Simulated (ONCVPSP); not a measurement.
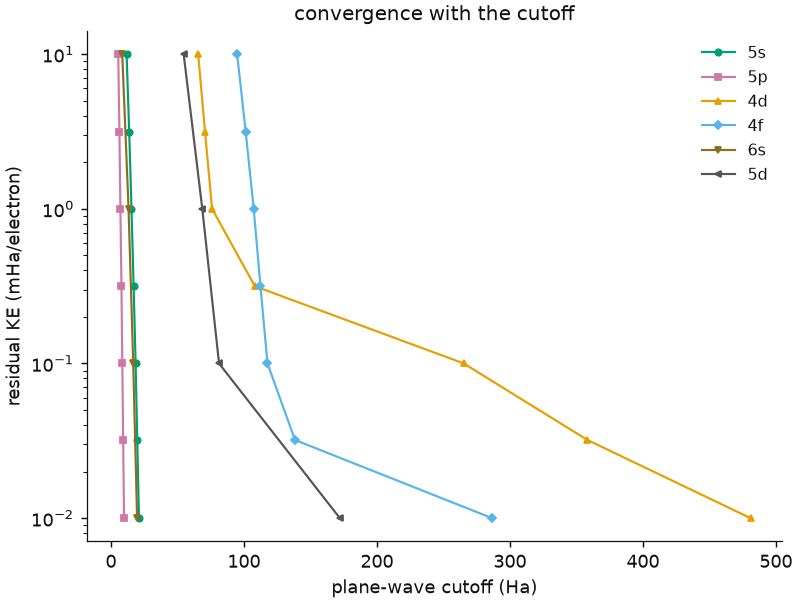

Residual kinetic energy of the pseudo-waves (the first of each channel, and further valence shells) beyond the plane-wave cutoff, as the generator prints it.

Gd, optimised norm-conserving Vanderbilt (ONCV), made with ONCVPSP 4.0.1 (LDA (Perdew-Zunger), scalar-relativistic). Core [Kr], reference 4d10 4f7 5s2 5p6 5d1 6s2. Waves: 5s+6s: rc 2.15 bohr, ncon 3, nbas 7, qcut 7.2 1/bohr, 2 projectors; 5p: rc 2.50 bohr, ncon 4, nbas 7, qcut 4.4 1/bohr, 1 projector; 4d+5d: rc 0.96 bohr, ncon 3, nbas 8, qcut 12.5 1/bohr, 3 projectors, debl 3.1 Ha; 4f: rc 1.05 bohr, ncon 4, nbas 9, qcut 15.6 1/bohr, 1 projector. Local part: polynomial inside 0.90 bohr (lpopt 5, dvloc0 0 Ha). Core correction: polynomial model core, fcfact 0.65.

### Which wave is the hardest at 1 mHa per electron, and which settings govern it?

4f, with rc = 1.05 bohr and qcut = 15.6 1/bohr. The optimisation minimises, but can't always remove, the kinetic energy above qcut²/2 = 121.7 Ha, and a larger rc would as a rule soften the wave at some cost in transferability.

### Which cutoffs does the potential need for its occupied states?

107 Ha for 1 mHa and 265 Ha for 0.1 mHa per electron. The first is set by 4f.

### Read the cutoffs for an error of 1 mHa per electron.

4f: 107 Ha; 4d: 76 Ha; 5d: 69 Ha; 5s: 15 Ha; 6s: 13 Ha; 5p: 7.1 Ha.

The potential isn't sound: its ghost test gives GHOST(-) flagged for s at -295.8 eV, p at -78.1 eV; no localised positive-energy state flagged.

The ONCVPSP run behind this took 4.8 s of wall time on one thread (processor not recorded).
